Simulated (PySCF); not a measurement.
C₄H₇NSi

| atom | x (Å) | y (Å) | z (Å) |
| --- | --- | --- | --- |
| N | 2.2351 | -0.6088 | -0.4935 |
| Si | 0.8246 | -0.3167 | 0.3466 |
| C | -0.7570 | -1.2369 | 0.1781 |
| C | -1.6750 | -0.2773 | -0.0613 |
| C | -1.4019 | 1.1370 | 0.0846 |
| C | -0.1172 | 1.3588 | 0.2779 |
| H | 2.5089 | 0.0196 | -1.6055 |
| H | 3.1489 | -0.4253 | 0.1800 |
| H | 1.1704 | -0.7215 | 1.8656 |
| H | -0.9661 | -2.3290 | -0.1435 |
| H | -2.7112 | -0.4898 | -0.3688 |
| H | -2.1327 | 1.8876 | -0.0452 |
| H | 0.2259 | 2.3130 | 0.3235 |

Geometry: GFN2-xTB, normal-mode sample at 600 K.

These are results of CAM-B3LYP/def2-SVPD, SCF density, gas phase in PySCF, not measurements.

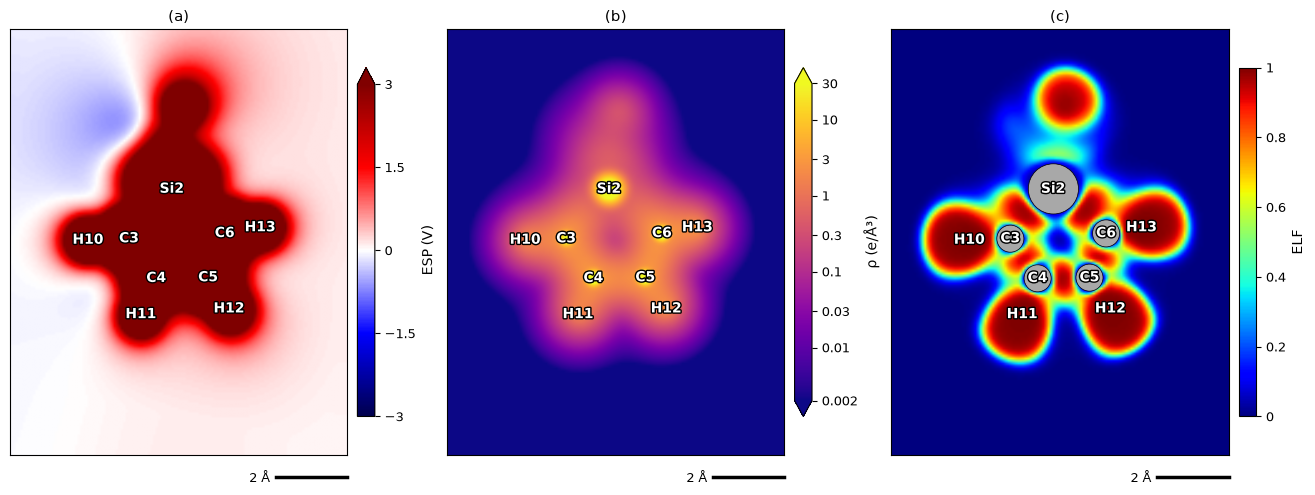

Figure 1. (a) electrostatic potential; (b) total electron density; (c) electron localisation function on the plane of atoms Si2, C6 and C5. Grey discs cover the atomic cores in the ELF map.

Question: Interpret the plot.

Answer: The section cuts through Si, C and H sites. C–C (1.32 Å): ρ is about 2.4 e/Å³ halfway; the ELF peaks at about 0.95 between the atoms; a short, multiple covalent bond. C–Si (1.84 Å): the density is about 1 e/Å³ at the midpoint; the ELF peaks at about 0.95 between the atoms; a shared electron pair. C–H (1.02 Å): ρ at the midpoint is about 2.2 e/Å³; the ELF climbs to about 1 towards the hydrogen, as it does in any bond to H (a covalent bond by its length). C–C (1.45 Å): the density is about 1.9 e/Å³ at the midpoint; the ELF peaks at about 0.95 between the atoms (localised, covalent bonding). C–Si (1.92 Å): ρ is about 0.9 e/Å³ halfway; the ELF peaks at about 0.95 between the atoms, as expected for localised, covalent bonding. In this plane, outside the dense part of the molecule, the potential is most negative (−0.6 V) near N1, which lies off the plane.

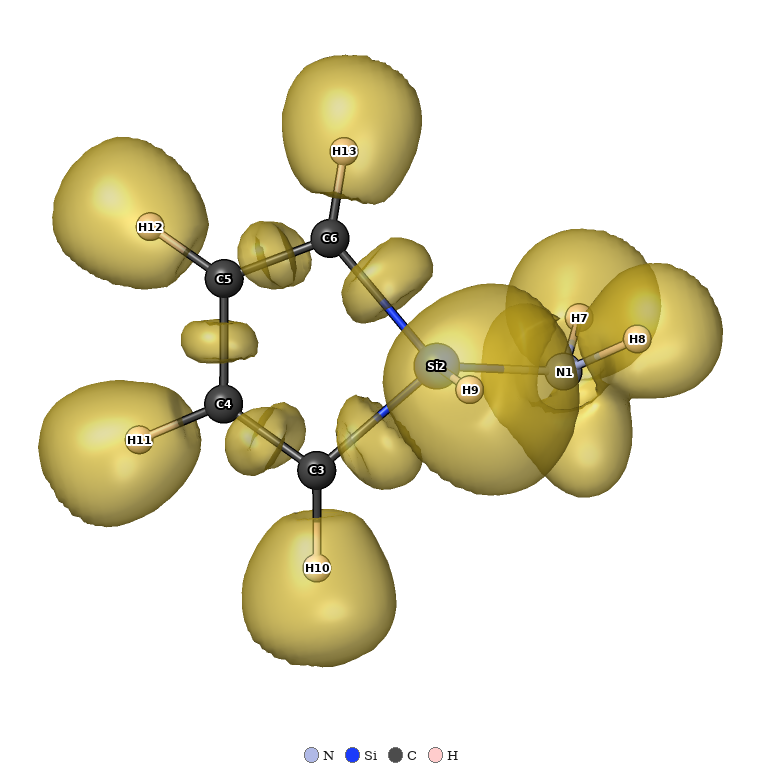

Figure 2. Isosurface of the ELF at 0.8 (yellow), seen across its widest extent. Core shells and regions of very low density are left out.

Question: Where are the electrons localised?

Answer: The ELF exceeds this value in three regions between bonded C–C atoms (shared pairs), two regions between bonded C–Si atoms (shared pairs), five regions around hydrogen nuclei and one joined region spread over several atoms (H, N), in which their bonds and any lone pairs are merged.


N1···H7 (1.31 Å): the ELF climbs to about 1 towards the hydrogen.

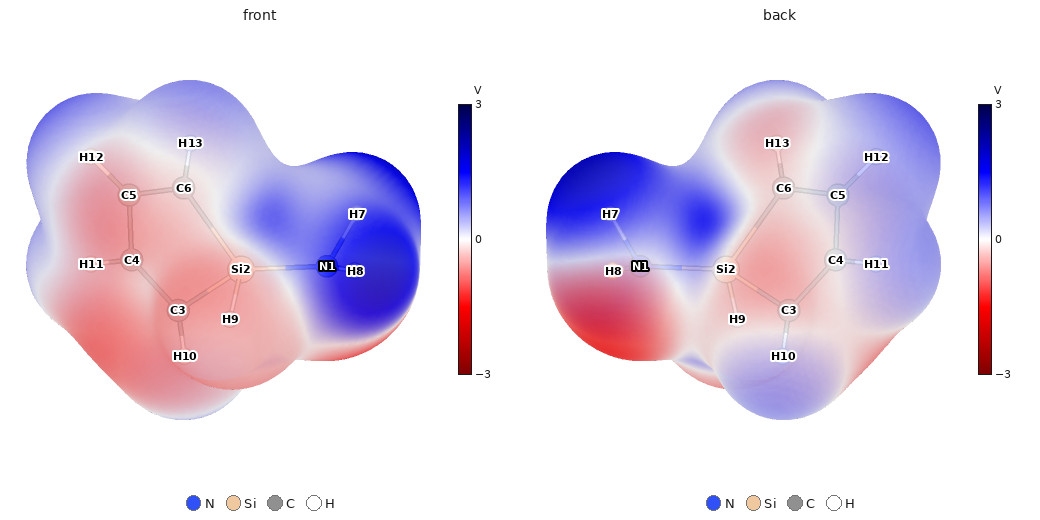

Figure 3. The electrostatic potential painted on the density surface at 0.002 e/bohr³, seen from the front and from behind; the colour scale runs from red (negative) to blue (positive).

Question: Which sites attract a positive test charge, and which a negative one?

Answer: A positive charge is drawn to the negative regions and a negative charge to the positive ones. The most negative region (about −1.3 V) lies over N1, the most positive (about +2.0 V) over H7. N1 is a likely acceptor of a hydrogen bond.

Question: What dipole moment does the calculation give?

Answer: Its dipole moment is 2.28 D.

Timing: the TDDFT CAM-B3LYP/def2-SVPD run behind this (13 atoms in its input) took 27 s of wall time on one thread of Arm Neoverse V1, with a peak memory of 0.8 GiB. The host was shared, so the time is rough.
